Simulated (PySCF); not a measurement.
# C$_{2}$H$_{8}$Si: frequency calculation

- system: C$_{2}$H$_{8}$Si
- method: RKS PBE0-D4/def2-TZVP, density fitting (PySCF 2.14.0)

The geometry is a transition state. The reaction was set up to form H2–H3 and to break Si1–H2 and Si1–H3 (atoms counted from 1 in the order of the input); sticks are drawn by distance alone. The geometry comes from this level: PBE0-D4/def2-TZVP.

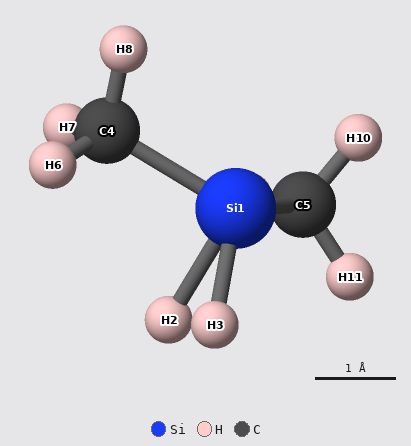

Fig. 1: The structure (ball-and-stick view, seen at a tilt; atoms are numbered from 1 in the order of the input).

The input:
```python
import json, numpy as np
from pyscf import gto, scf, dft, mp, cc
EV, BOHR = 27.211386245988, 0.529177210903
mol = gto.M(atom="""
Si 0.775597 -0.224607 -0.183958
H -0.187950 -1.622141 -0.230235
H 0.829358 -1.747423 -0.443587
C 0.223968 0.105737 1.598237
C -0.356315 0.605394 -1.456707
H 0.521907 -0.727083 2.239786
H -0.849859 0.265553 1.704598
H 0.740382 0.994622 1.969503
H -1.387458 0.721838 -1.120270
H 0.041183 1.595923 -1.690832
H -0.351013 0.032087 -2.386635
""", basis="def2-tzvp", charge=0, spin=0, max_memory=7225, verbose=0)
def mean_field(mol, dm=None):
    mf = dft.RKS(mol, xc="pbe0").density_fit()
    mf.conv_tol = 1e-9; mf.grids.level = 4
    mf.kernel(dm0=dm)
    if not mf.converged: mf = mf.newton().run(mf.mo_coeff, mf.mo_occ)
    assert mf.converged
    return mf
def d4(mol):
    from pyscf.dispersion.dftd4 import DFTD4Dispersion
    real = gto.M(atom=[(mol.atom_pure_symbol(i), mol.atom_coord(i)) for i in range(11)], unit='B', charge=mol.charge, spin=None, basis='def2-svp', verbose=0)
    r = DFTD4Dispersion(real, xc="pbe0", atm=True).get_dispersion(grad=True); return r["energy"], r["gradient"]
def energy_and_gradient(mol, dm=None):
    mf = mean_field(mol, dm); e, g = d4(mol)
    return mf, (mf.e_tot + e) * EV, (mf.nuc_grad_method().kernel()[:11] + g) * EV / BOHR
out = {}
from pyscf.hessian import thermo
mf = mean_field(mol); n = mol.natm; h = mf.Hessian().kernel(); x0 = mol.atom_coords()
for i in range(n):
    for a in range(3):
        g = []
        for s in (1, -1):
            x = x0.copy(); x[i, a] += s * 0.005; g.append(d4(mol.set_geom_(x, unit='B', inplace=False))[1])
        h[i, :, a, :] += (g[0] - g[1]) / 0.01
for i in range(n): h[i, i] -= h[i].sum(0)  # translational sum rule: the analytic Hessian lacks the grid's response
w = thermo.harmonic_analysis(mol, h, imaginary_freq=False)['freq_wavenumber']; r = w[w > 0] * 1.239842e-4; T = [298.15, 498.15, 698.15, 898.15]
print("Vibrations: " + " ".join(f"{a:.2f}" for a in w) + f" cm⁻¹, zero-point energy {r.sum() / 2:.6f} eV")
A = [r.sum() / 2 + 8.617333e-5 * t * np.log(1 - np.exp(-r / 8.617333e-5 / t)).sum() for t in T]
out.update(energy=(mf.e_tot + d4(mol)[0]) * EV, converged=True, hessian=(h.transpose(0, 2, 1, 3).reshape(3 * n, -1) * EV / BOHR**2).round(5).tolist(), temperatures=T, free_energy=A)
out['s2'] = mf.spin_square()[0]; out['nelec'] = mol.nelec
print(f"Total energy {out['energy']:.6f} eV, <S^2> {out['s2']:.4f}")
json.dump(out, open("out.json", "w"), default=float)
```

Run on 4 threads of Oxide Virtual Turin-like, 27 GiB of memory available, shared host.

Run as:
```bash
OMP_NUM_THREADS=4 python run.py
```

The program's output:
```
Vibrations: -978.30 148.25 152.55 217.13 525.20 528.72 627.40 711.10 719.65 820.36 851.03 921.22 1001.43 1271.01 1277.23 1441.31 1449.90 1462.30 1465.91 1576.60 2083.34 3049.34 3051.43 3126.73 3129.22 3141.49 3143.17 cm⁻¹, zero-point energy 2.349067 eV
Total energy -10074.898140 eV, <S^2> 0.0000
```

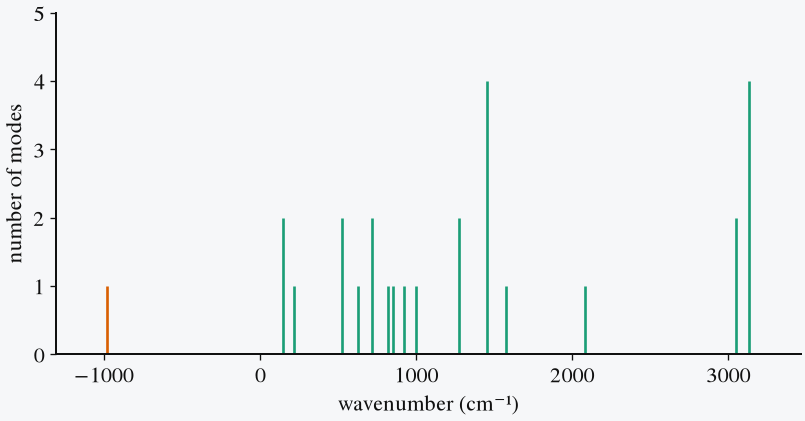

Fig. 2: Harmonic vibrational wavenumbers from the force constants; neighbouring modes closer than 19 cm⁻¹ are counted in one stick, and imaginary ones are drawn at negative wavenumbers. 27 modes from 978i to 3143 cm⁻¹, 1 imaginary beyond 8i (978i cm⁻¹): a first-order saddle point, if the geometry is stationary.

Summary:

| quantity | value |
| --- | --- |
| outcome | converged |
| total energy | −10074.8981 eV |
| wall time | 2.7 min (CPU time 9.9 min) |
| peak memory | 1.9 GiB |
